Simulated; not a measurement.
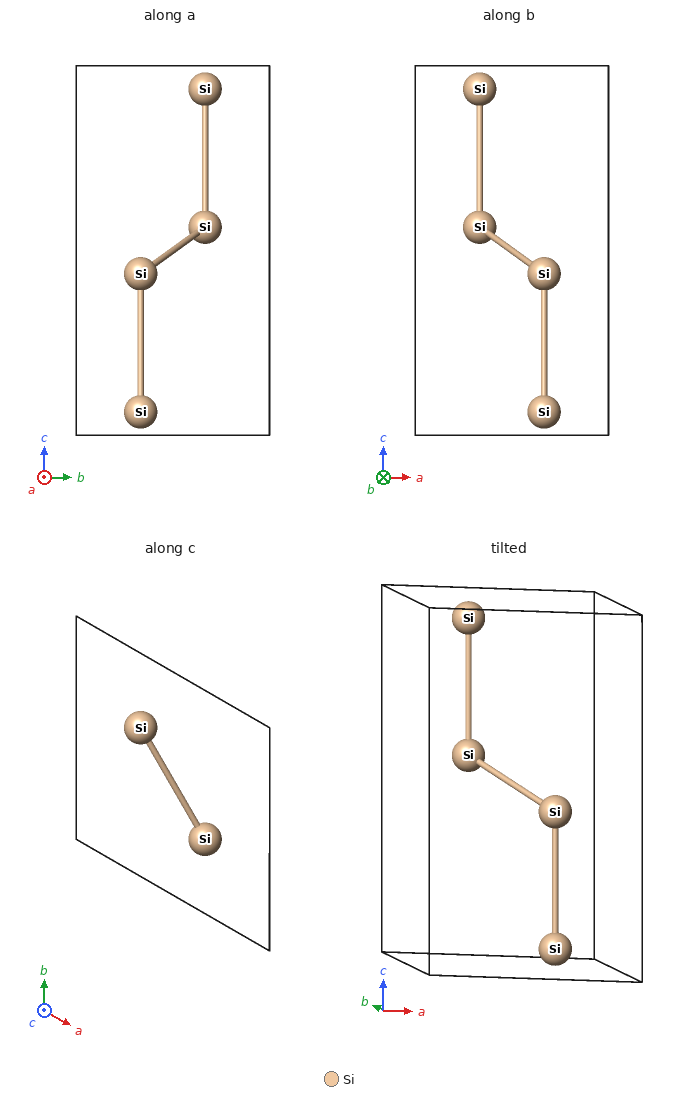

Ball-and-stick representation of a periodic structure, projected along the a axis, along the b axis, along the c axis and slightly off an axis. The edges of the conventional unit cell are marked.

Lattice parameters: a = 3.8321 Å, b = 3.8321 Å, c = 6.3412 Å, α = 90.000°, β = 90.000°, γ = 120.000°.

Record the structure as a CIF with its space group and independent sites, with free fractional coordinates to two decimals.

Answer.
```cif
data_structure
_symmetry_space_group_name_H-M 'P 63/m m c'
_symmetry_Int_Tables_number 194
_cell_length_a 3.8321
_cell_length_b 3.8321
_cell_length_c 6.3412
_cell_angle_alpha 90.000
_cell_angle_beta 90.000
_cell_angle_gamma 120.000
_cell_volume 80.65
loop_
_atom_site_label
_atom_site_type_symbol
_atom_site_symmetry_multiplicity
_atom_site_Wyckoff_symbol
_atom_site_fract_x
_atom_site_fract_y
_atom_site_fract_z
_atom_site_occupancy
Si1 Si 4 f 0.3333 0.6667 0.56 1
```

The cell started as a structure type filled with this element by a generator (whether the element takes this form wasn't checked). Earlier steps of the study may have refined or changed the cell and positions. It went into a calculation with the program.

Timing: the run behind this (4 atoms in its input) took 17 min on one NVIDIA H100 GPU, with 2 threads of AMD EPYC 7R13 (Zen 3). The host was shared, so the time is rough. The program was a development build.
